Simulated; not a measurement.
Single-point calculation, with input and output: Ag

The run: single-point calculation of Ag (slab, 5 atoms in the cell). Method and program: DFT, LDA, all-electron LAPW, scalar-relativistic, no spin polarisation.

Figures and captions count atoms from 1; the log counts them from 0 in places.

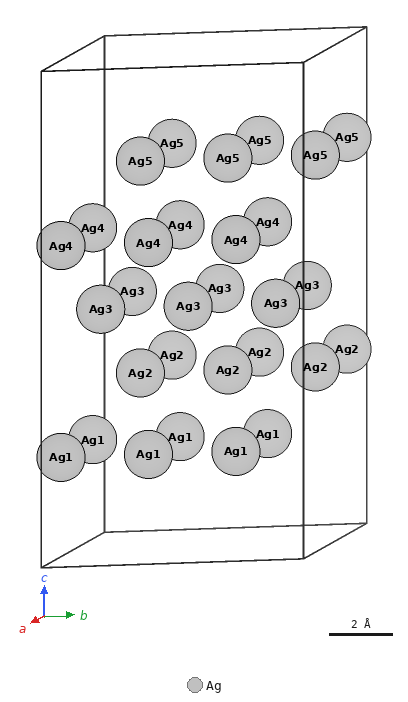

**Figure 1.** The input geometry (spheres-only view of the 2 × 3 repeat of the cell, with the vacuum cut short, seen slightly off an axis; atoms are numbered from 1 in the order of the input).

Input:
```yaml
crystal:
  lattice:
    - [2.8297444621, 0.0, 0.0]
    - [-1.4148722311, 2.4506305904, 0.0]
    - [0.0, 0.0, 25.2419]
  atoms:
    - { symbol: Ag, position: [0.833333333, 0.166666667, 0.3169332201] }
    - { symbol: Ag, position: [0.166666667, 0.833333333, 0.4084666098] }
    - { symbol: Ag, position: [0.5, 0.5, 0.5] }
    - { symbol: Ag, position: [0.833333333, 0.166666667, 0.5915333902] }
    - { symbol: Ag, position: [0.166666667, 0.833333333, 0.6830667799] }
kpoints:
  mp_grid: { grid: [13, 13, 1] }
scf:
  occupations: { method: fermi_dirac, width: 0.1 }
hamiltonian:
  xc: lda
  pseudopotentials: { kind: all_electron, lapw: { basis_error: 0.001 } }
output:
  forces: true
  stress: true
  eigenvalues: true
  populations: true
  dos: { projected: true, de: 0.2, e_range: [-14, 8] }
efield:
  axis: 3
  amplitude: 0
  dipole_correction: true
```

Run on 2 threads of Intel Xeon (Sapphire Rapids), 32 GiB of memory available, shared host.

Command:
```bash
dft run input.yaml --threads 2 --pin off --max-ram 4096MiB --backend cpu --events-out ev --progress --plain --runs-dir out
```

The program's output:
```
Ag: projections on atomic orbitals take those of the free atom 1s2 2s2 2p6 3s2 3p6 3d10 4s2 4p6 4d10 5s1, of charge +0.00 (hamiltonian.pseudopotentials.projection_atoms)
LAPW: plane waves up to 8.133 Å⁻¹, error target 1.0e-3 eV per atom; small_component_spin mean_spin; Ag in spheres of 1.415 Å, 19 of its electrons in bands, Dirac shells [] (how accurate: hamiltonian.pseudopotentials.lapw.basis_error, Limitations)
Engine: dft, x86_64-unknown-linux-gnu
Pseudopotentials: kind: all_electron
Pseudopotential: Ag, LAPW, valence charge 19, lapw/all_electron/scalar/gaussian/Ag, Koelling and Harmon's equation, gaussian nucleus
Functional definition: SPW92
  exchange = slater_x
  correlation = pw_c
Crystal: 5 atoms, lattice volume = 175.044 Å³
Basis set: ecut = 251.98888346021252 eV, 1649 PW (Γ), exchange–correlation at level 2
Bands: 57, of which v1, the nominal top of the filled ones, is band 48 counted from 1 (47 counted from 0)
Symmetry: 6 space group operations
k-points: 21 of 169 (time reversal used)
Non-local potential: Ag, projectors of the file, none
Initial density: superposition of atomic densities (neutral atoms: chi_scale 0, normalization atom)
Initial wavefunctions: plane waves of lowest kinetic energy (no species holds an atomic orbital)
Functional: x = slater, c = lda
iter 1 solved again at ethr=3.43e-4 eV; its pass at ethr=1.00e-1 eV (dr2=3.26e-1 eV) is discarded
SCF iter   1: F=—  HF=-722620.664140 eV  |F-HF|=—  |Δ(HF+E_count)|=         —  Δρ=1.55e-2  dr2=3.32e-1  ethr=3.43e-4  p=0.000 e·Å  D=1.14e-13 V/Å  ΔV_dip=-0.00 eV  dr2_dipole=8.29e-23  V_vac-E_F(+/−)=4.80/4.80 eV  ⟨swp⟩=3.2  Hψ=8283  notcnv=0
efield: sawtooth ramp at fractional position 0.9500 (placed from the atoms, in the widest stretch of the axis that holds none; the zero of the levels goes with the place), width 0.1000; the density the first Hamiltonian is built on has a dipole p = 0.000 e·Å; the dipole correction subtracts the counter field D = 1.40e-13 V/Å, which shifts the + side's vacuum level by -0.00 eV against the − side's; the planar-averaged density in the ramp window peaks in size at 1.7e-6 e/Å³
preconditioner: auto → LDOS  [metal: Δε(μ)=0.175 eV  Ē_g=9.374 eV  σ=0.100 eV  W_gap=0.40  n_scr=18 (ndim 8)  ℏωp=20.8 eV  f_vac=0.509  D(μ)=1.26/eV (n_scr^D=8)  β→1.0]
SCF iter   2: F=—  HF=-722622.632544 eV  |F-HF|=—  |Δ(HF+E_count)|=    1.97e0  Δρ=9.23e-3  dr2=3.57e-1  ethr=3.43e-4  p=-0.000 e·Å  D=-2.34e-11 V/Å  ΔV_dip=0.00 eV  dr2_dipole=4.76e-19  V_vac-E_F(+/−)=4.97/4.97 eV  ⟨swp⟩=3.0  Hψ=4254  notcnv=0
iter 3 solved again at ethr=2.62e-5 eV; its pass at ethr=3.43e-4 eV (dr2=2.49e-2 eV) is discarded
SCF iter   3: F=—  HF=-722619.546599 eV  |F-HF|=—  |Δ(HF+E_count)|=    3.09e0  Δρ=2.21e-3  dr2=2.48e-2  ethr=2.62e-5  p=0.000 e·Å  D=2.96e-10 V/Å  ΔV_dip=-0.00 eV  dr2_dipole=8.87e-17  V_vac-E_F(+/−)=4.96/4.96 eV  ⟨swp⟩=2.0  Hψ=6454  notcnv=0
SCF iter   4: F=—  HF=-722619.249870 eV  |F-HF|=—  |Δ(HF+E_count)|=   2.97e-1  Δρ=7.15e-4  dr2=8.54e-4  ethr=2.61e-5  p=-0.000 e·Å  D=-8.43e-11 V/Å  ΔV_dip=0.00 eV  dr2_dipole=1.10e-19  V_vac-E_F(+/−)=4.88/4.88 eV  ⟨swp⟩=3.0  Hψ=4016  notcnv=0
SCF iter   5: F=—  HF=-722619.249049 eV  |F-HF|=—  |Δ(HF+E_count)|=   8.20e-4  Δρ=2.87e-4  dr2=2.10e-4  ethr=8.99e-7  p=0.000 e·Å  D=8.12e-10 V/Å  ΔV_dip=-0.00 eV  dr2_dipole=2.43e-17  V_vac-E_F(+/−)=4.89/4.89 eV  ⟨swp⟩=3.0  Hψ=3617  notcnv=0
SCF iter   6: F=—  HF=-722619.248801 eV  |F-HF|=—  |Δ(HF+E_count)|=   2.48e-4  Δρ=6.61e-5  dr2=6.42e-6  ethr=2.21e-7  p=-0.000 e·Å  D=-3.67e-9 V/Å  ΔV_dip=0.00 eV  dr2_dipole=4.95e-16  V_vac-E_F(+/−)=4.88/4.88 eV  ⟨swp⟩=2.7  Hψ=3442  notcnv=0
SCF iter   7: F=—  HF=-722619.248805 eV  |F-HF|=—  |Δ(HF+E_count)|=   4.07e-6  Δρ=1.25e-5  dr2=9.56e-7  ethr=6.75e-9  p=-0.000 e·Å  D=-2.78e-9 V/Å  ΔV_dip=0.00 eV  dr2_dipole=1.15e-17  V_vac-E_F(+/−)=4.88/4.88 eV  ⟨swp⟩=2.9  Hψ=3442  notcnv=0
SCF iter   8: F=—  HF=-722619.248805 eV  |F-HF|=—  |Δ(HF+E_count)|=   1.37e-7  Δρ=4.87e-6  dr2=5.00e-8  ethr=1.01e-9  p=-0.000 e·Å  D=-2.79e-9 V/Å  ΔV_dip=0.00 eV  dr2_dipole=7.61e-17  V_vac-E_F(+/−)=4.88/4.88 eV  ⟨swp⟩=2.2  Hψ=3422  notcnv=0
SCF iter   9: F=-722619.248805 eV  HF=-722619.248805 eV  |F-HF|=5.47e-9  |Δ(HF+E_count)|=   1.57e-8  Δρ=1.35e-6  dr2=5.18e-9  ethr=5.26e-11  p=-0.000 e·Å  D=-1.14e-9 V/Å  ΔV_dip=0.00 eV  dr2_dipole=1.35e-18  V_vac-E_F(+/−)=4.88/4.88 eV  ⟨swp⟩=2.9  Hψ=3468  notcnv=0
SCF 1 converged in 9 iterations: F = -722619.248805 eV  dr2 = 5.18e-9
SCF converged after 9 iterations
Free energy (F): -722619.248805 eV
Harris-Foulkes:  -722619.248805 eV  (|F-HF|=5.47e-9)
Internal energy: -722619.209143 eV  (E = F + TS)
E sigma→0 (E₀):  -722619.228974 eV
Entropy (-TS):   -0.039662 eV (-7.932 meV/atom)
Fermi energy:    6.561362 eV
Dipole field:    D = -0.000000 V/Å  (p = -0.000000 e·Å, saw-weighted, corrected)
Work function:   Φ+ = 4.8833 eV   Φ− = 4.8833 eV
Levels:          The Fermi level and band energies are counted from a zero that moves with the ramp; work functions are not
--- Per-component energies (eV) ---
  E_band       = -2205.726275
  E_kinetic    = 755337.156514
  E_xc         = -19662.040266
  E_efield     = 0.000000  (sawtooth field / dipole correction)
  E_electrostatic = -1458294.325391  (all electrons and nuclei)
  E_smearing   = -0.039662  (= −TS)
  E_closure    = 0.000000  (closes the sum)
  E_atoms      = -722601.244345  (free atoms, spherical and without spin; not in F)
  Σ components = -722619.248805   (vs F -722619.248805, Δ=0.00e0)
  Basis errors (estimates in eV, not in F): energy 2.9e-4 per atom: plane waves 2.5e-4 (1.4e-4 summed), levels above the bands 6.1e-37, relativity 1.9e-9, radial functions 4.2e-5, core shells 8.6e-7; eigenvalues (radial functions only) 8.4e-7; not estimated: angular momenta, meshes, grids; target (lapw.basis_error) 1.0e-3; muffin-tin radii Ag 1.415 Å
--- Forces (eV/Å), atoms counted from 1 ---
  atom   1  Ag     0.00000000     0.00000000     0.03021528
  atom   2  Ag    -0.00000000     0.00000000    -0.02549091
  atom   3  Ag     0.00000000    -0.00000000     0.00000000
  atom   4  Ag     0.00000000    -0.00000000     0.02549091
  atom   5  Ag    -0.00000000    -0.00000000    -0.03021529
  max |Σ_I F_I| component: 3.27e-9 eV/Å
--- Stress (GPa, compression-positive) ---
       -1.627164       0.000000       0.000000
        0.000000      -1.627164      -0.000000
        0.000000      -0.000000      -0.146019
  P = ⅓ Tr σ = -1.1334 GPa (-11.334 kbar)
--- Band table (eV; the first three rows and the last of 21) ---
  k-point 0: bands = ["-85.5116", "-85.4502", "-85.4491", "-85.1468", "-85.1468", "-49.1137", "-49.0157", "-48.9844", "-48.9844", "-48.9595", "-48.9182", "-48.9182", "-48.9163", "-48.9163", "-48.6646", "-48.6642", "-48.6298", "-48.6298", "-48.6298", "-48.6298", "-1.6488", "-0.8832", "-0.3819", "-0.0608", "-0.0467", "1.3938", "1.4386", "1.4386", "1.4923", "1.4966", "1.4966", "1.6014", "1.6014", "1.8744", "1.8744", "1.8927", "1.8927", "2.0081", "2.5935", "2.5935", "2.7120", "2.7120", "2.9728", "2.9728", "3.3286", "3.3286", "3.4733", "3.4863", "3.4863", "5.6528", "6.4731", "10.8314", "11.2762", "11.7504", "12.9637", "13.2938", "15.4107"]
  k-point 1: bands = ["-85.5106", "-85.4493", "-85.4482", "-85.1459", "-85.1459", "-49.1109", "-49.0182", "-48.9898", "-48.9869", "-48.9613", "-48.9263", "-48.9255", "-48.9206", "-48.9185", "-48.6637", "-48.6634", "-48.6389", "-48.6389", "-48.6321", "-48.6321", "-1.4786", "-0.7208", "-0.2557", "0.0773", "0.0832", "1.3051", "1.3576", "1.3785", "1.5298", "1.5559", "1.5637", "1.6050", "1.6935", "1.7628", "1.8454", "1.9491", "1.9678", "1.9807", "2.5252", "2.5300", "2.5881", "2.7267", "2.8079", "2.9723", "3.1634", "3.2726", "3.3296", "3.4922", "4.0433", "5.9422", "6.8730", "10.9433", "11.4227", "11.8733", "13.1027", "13.4274", "15.5559"]
  k-point 2: bands = ["-85.5079", "-85.4468", "-85.4458", "-85.1434", "-85.1434", "-49.1034", "-49.0340", "-48.9961", "-48.9938", "-48.9698", "-48.9525", "-48.9435", "-48.9271", "-48.9246", "-48.6647", "-48.6647", "-48.6610", "-48.6608", "-48.6385", "-48.6385", "-1.0064", "-0.2976", "0.0512", "0.3673", "0.4522", "1.0557", "1.1840", "1.2387", "1.4391", "1.5726", "1.7057", "1.7087", "1.7974", "1.8001", "1.9276", "1.9532", "2.0928", "2.1132", "2.2249", "2.4154", "2.4936", "2.6610", "2.7358", "2.9160", "2.9716", "3.3299", "3.4741", "3.5071", "4.7322", "6.6272", "7.8397", "11.2743", "11.8628", "12.2579", "13.5271", "13.8291", "15.9876"]
  k-point 20: bands = ["-85.4927", "-85.4324", "-85.4324", "-85.1292", "-85.1292", "-49.1175", "-49.0945", "-49.0780", "-49.0434", "-49.0276", "-49.0193", "-48.9930", "-48.9806", "-48.9793", "-48.7519", "-48.7519", "-48.7289", "-48.7289", "-48.6489", "-48.6489", "0.3727", "0.4016", "0.6199", "0.6796", "0.8779", "0.8877", "0.9310", "1.0532", "1.2569", "1.5112", "1.5797", "1.6995", "1.9779", "1.9860", "2.1727", "2.1748", "2.4012", "2.4855", "2.6804", "2.7565", "3.1404", "3.2965", "3.3717", "3.4089", "3.4966", "8.6527", "9.3445", "10.2867", "10.6271", "10.7825", "11.3284", "11.5215", "11.9435", "12.6594", "12.7915", "13.3977", "13.9988"]
--- Löwdin populations: 5 sites ---
  site symbol       q [e]
     0     Ag     46.9055
     1     Ag     46.8768
     2     Ag     46.8562
     3     Ag     46.8768
     4     Ag     46.9055
  spilling = 0.002464 (of n_electrons = 235.000000)
```

File dos.tsv:
```
# E-E_F[eV]	g_bin_mean(E)[states/eV]	N(E)
# format = dft-dos/2
# fermi_ev = 6.561362
# fermi_mp_grid = 13 13 1
# fermi_mp_shift = 0 0 0
# tetrahedron_fermi_ev = 6.483173
# g_bin_mean(E): the states in a bin one row spacing wide, centred on E, divided by that spacing. States that the method places at a single energy (under output.dos.method: tetrahedron, those of a tetrahedron whose four corners have one energy) are counted whole in the row whose bin holds that energy (on the edge of two bins, in the lower row). The sum of g_bin_mean over a run of rows, times the row spacing, is the number of states from half a spacing under the first of them to half a spacing over the last (a plain sum, not the trapezoid rule).
-14.000000	0.000000e0	4.000000e1
-13.800000	0.000000e0	4.000000e1
-13.600000	0.000000e0	4.000000e1
-13.400000	0.000000e0	4.000000e1
-13.200000	0.000000e0	4.000000e1
-13.000000	0.000000e0	4.000000e1
-12.800000	0.000000e0	4.000000e1
-12.600000	0.000000e0	4.000000e1
-12.400000	0.000000e0	4.000000e1
-12.200000	0.000000e0	4.000000e1
-12.000000	0.000000e0	4.000000e1
-11.800000	0.000000e0	4.000000e1
-11.600000	0.000000e0	4.000000e1
-11.400000	0.000000e0	4.000000e1
-11.200000	0.000000e0	4.000000e1
-11.000000	0.000000e0	4.000000e1
-10.800000	0.000000e0	4.000000e1
-10.600000	0.000000e0	4.000000e1
-10.400000	0.000000e0	4.000000e1
-10.200000	0.000000e0	4.000000e1
-10.000000	0.000000e0	4.000000e1
-9.800000	0.000000e0	4.000000e1
-9.600000	0.000000e0	4.000000e1
-9.400000	0.000000e0	4.000000e1
-9.200000	0.000000e0	4.000000e1
-9.000000	0.000000e0	4.000000e1
-8.800000	0.000000e0	4.000000e1
-8.600000	0.000000e0	4.000000e1
-8.400000	0.000000e0	4.000000e1
-8.200000	7.434415e-2	4.000013e1
-8.000000	2.688770e-1	4.004446e1
-7.800000	2.793697e-1	4.009535e1
-7.600000	2.921688e-1	4.015391e1
-7.400000	4.578018e-1	4.021640e1
-7.200000	6.383408e-1	4.033705e1
-7.000000	7.987703e-1	4.047554e1
-6.800000	3.151201e0	4.074161e1
-6.600000	7.937543e0	4.196077e1
-6.400000	1.172228e1	4.388894e1
-6.200000	1.086405e1	4.625521e1
-6.000000	1.458323e1	4.873225e1
-5.800000	1.016555e1	5.128879e1
-5.600000	6.868408e0	5.316505e1
-5.400000	1.249341e1	5.519594e1
-5.200000	1.254910e1	5.750649e1
-5.000000	1.568209e1	5.985839e1
-4.800000	1.464409e1	6.323023e1
-4.600000	1.597791e1	6.640634e1
-4.400000	1.265926e1	6.894992e1
-4.200000	1.325308e1	7.175758e1
-4.000000	1.376519e1	7.469010e1
-3.800000	1.336719e1	7.715105e1
-3.600000	1.542476e1	8.010720e1
-3.400000	1.255708e1	8.289747e1
-3.200000	1.861864e1	8.615035e1
-3.000000	1.480030e1	8.978620e1
-2.800000	5.127776e0	9.152436e1
-2.600000	1.275346e0	9.193061e1
-2.400000	1.207797e0	9.218126e1
-2.200000	1.183424e0	9.242278e1
-2.000000	1.074466e0	9.264533e1
-1.800000	1.090934e0	9.286079e1
-1.600000	1.129178e0	9.308269e1
-1.400000	1.167335e0	9.331247e1
-1.200000	1.152678e0	9.354768e1
-1.000000	1.127412e0	9.377240e1
-0.800000	1.262590e0	9.400656e1
-0.600000	1.413376e0	9.428290e1
-0.400000	1.369817e0	9.455816e1
-0.200000	1.373860e0	9.483253e1
0.000000	1.462467e0	9.511262e1
0.200000	1.613382e0	9.541984e1
0.400000	1.512887e0	9.574204e1
0.600000	1.482506e0	9.603219e1
0.800000	1.621435e0	9.633552e1
1.000000	1.417121e0	9.665170e1
1.200000	1.375434e0	9.693028e1
1.400000	1.400446e0	9.720584e1
1.600000	1.898312e0	9.753245e1
1.800000	1.365424e0	9.785993e1
2.000000	1.703703e0	9.815091e1
2.200000	1.302426e0	9.847349e1
2.400000	1.268882e0	9.872847e1
2.600000	1.312717e0	9.898329e1
2.800000	1.471662e0	9.927092e1
3.000000	1.309457e0	9.954908e1
3.200000	1.100833e0	9.978808e1
3.400000	9.623930e-1	9.999436e1
3.600000	8.298817e-1	1.001697e2
3.800000	8.317060e-1	1.003424e2
4.000000	8.253623e-1	1.004947e2
4.200000	1.624126e0	1.007437e2
4.400000	1.704803e0	1.011021e2
4.600000	1.734941e0	1.014024e2
4.800000	2.592182e0	1.018844e2
5.000000	2.278351e0	1.023590e2
5.200000	2.404785e0	1.027664e2
5.400000	2.739338e0	1.033250e2
5.600000	2.525980e0	1.038643e2
5.800000	2.218242e0	1.043238e2
6.000000	2.377489e0	1.047790e2
6.200000	3.226535e0	1.053653e2
6.400000	2.986973e0	1.059668e2
6.600000	2.699069e0	1.065468e2
6.800000	2.867867e0	1.070826e2
7.000000	2.525409e0	1.076332e2
7.200000	2.697710e0	1.081498e2
7.400000	2.424675e0	1.086534e2
7.600000	2.842556e0	1.091662e2
7.800000	3.936133e0	1.098160e2
8.000000	3.196445e0	1.105839e2
```

File populations.tsv:
```
# site	symbol	l	j	q
# orbitals = lowdin
# n_electrons = 235.000000
# spilling = 0.002464
# projection_atom_Ag: 1s2 2s2 2p6 3s2 3p6 3d10 4s2 4p6 4d10 5s1
0	Ag	0_1S	-	1.999998
0	Ag	0_2S	-	1.999964
0	Ag	0_3S	-	1.999413
0	Ag	0_4S	-	1.991073
0	Ag	0_5S	-	1.044258
0	Ag	1_2P	-	5.999999
0	Ag	1_3P	-	5.999973
0	Ag	1_4P	-	5.998543
0	Ag	2_3D	-	9.999983
0	Ag	2_4D	-	9.872331
1	Ag	0_1S	-	1.999998
1	Ag	0_2S	-	1.999953
1	Ag	0_3S	-	1.999234
1	Ag	0_4S	-	1.988270
1	Ag	0_5S	-	1.032846
1	Ag	1_2P	-	5.999999
1	Ag	1_3P	-	5.999974
1	Ag	1_4P	-	5.998706
1	Ag	2_3D	-	9.999983
1	Ag	2_4D	-	9.857837
2	Ag	0_1S	-	1.999998
2	Ag	0_2S	-	1.999953
2	Ag	0_3S	-	1.999222
2	Ag	0_4S	-	1.988088
2	Ag	0_5S	-	1.017279
2	Ag	1_2P	-	5.999999
2	Ag	1_3P	-	5.999974
2	Ag	1_4P	-	5.998711
2	Ag	2_3D	-	9.999983
2	Ag	2_4D	-	9.852992
3	Ag	0_1S	-	1.999998
3	Ag	0_2S	-	1.999953
3	Ag	0_3S	-	1.999234
3	Ag	0_4S	-	1.988270
3	Ag	0_5S	-	1.032846
3	Ag	1_2P	-	5.999999
3	Ag	1_3P	-	5.999974
3	Ag	1_4P	-	5.998706
3	Ag	2_3D	-	9.999983
3	Ag	2_4D	-	9.857837
4	Ag	0_1S	-	1.999998
4	Ag	0_2S	-	1.999964
4	Ag	0_3S	-	1.999413
4	Ag	0_4S	-	1.991073
4	Ag	0_5S	-	1.044258
4	Ag	1_2P	-	5.999999
4	Ag	1_3P	-	5.999973
4	Ag	1_4P	-	5.998543
4	Ag	2_3D	-	9.999983
4	Ag	2_4D	-	9.872331
```

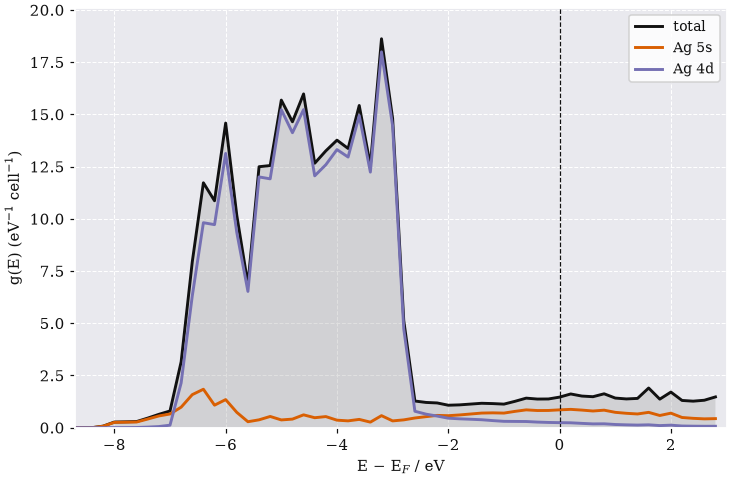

**Figure 2.** Density of states (projected on atomic shells), with energies from the Fermi level. There are states at the Fermi level: a metal at this level of theory.

Results in brief:

| quantity | value |
| --- | --- |
| outcome | converged |
| electrons in bands (core shells apart) | 95 |
| free energy | −722619.2488 eV |
| Fermi energy | 6.561 eV |
| electronic character | metal |
| largest force (length of the vector) | 0.030 eV/Å |
| wall time | 39 s (CPU time 77 s) |
| peak memory | 0.69 GiB |
